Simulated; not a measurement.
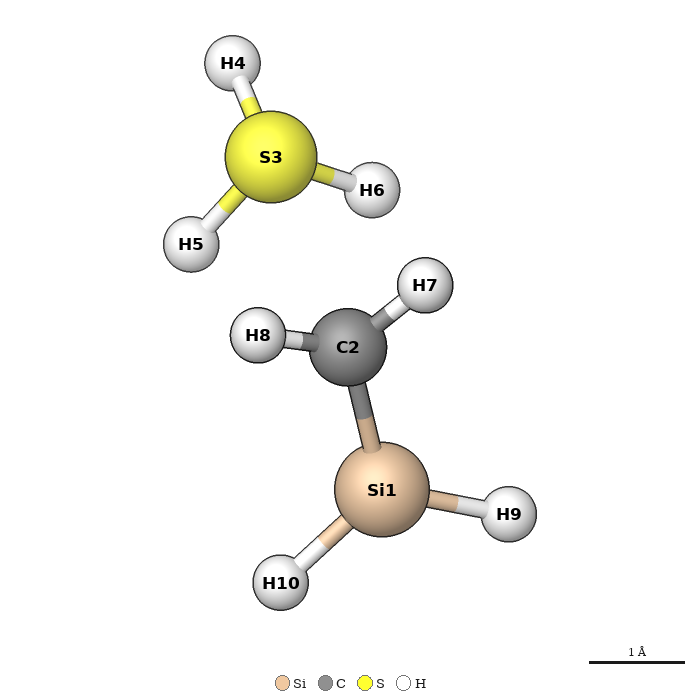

Atoms carry their numbers in the input. The species has charge +1 and is a spin singlet. The computed structure is the end point of a PBE-D4/def2-SVP optimisation. No frequency run is at hand to confirm it as a minimum.

Give the bond lengths.

| bond | length (Å) |
| --- | --- |
| Si1–C2 | 1.742 |
| Si1–H9 | 1.493 |
| Si1–H10 | 1.493 |
| C2–H7 | 1.104 |
| C2–H8 | 1.104 |
| S3–H4 | 1.411 |
| S3–H5 | 1.367 |
| S3–H6 | 1.367 |

Run time: the calculation behind this (10 atoms in its input) took 16 s on 2 threads of Arm Neoverse V2. The host was shared, and the program was a development build.
